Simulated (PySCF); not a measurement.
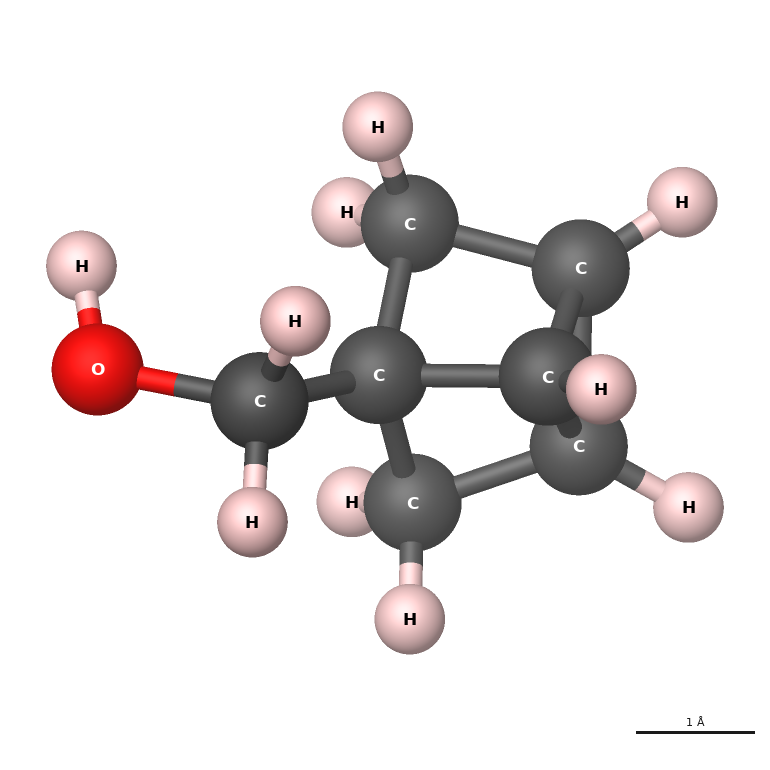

A ball-and-stick model of a molecule.

Geometry: a frame of a GFN2-xTB molecular-dynamics simulation, not a minimum.

Question: Count the atoms of each element.

Answer: C7H10O, 18 atoms: 7 carbon, 10 hydrogen and 1 oxygen.

Question: Name functional groups in it.

Answer: Among them: alcohol.

Time and hardware: the PBE0/pcSseg-1 NMR shielding run behind this (18 atoms in its input) took 71 s of wall time on one thread (processor not recorded).
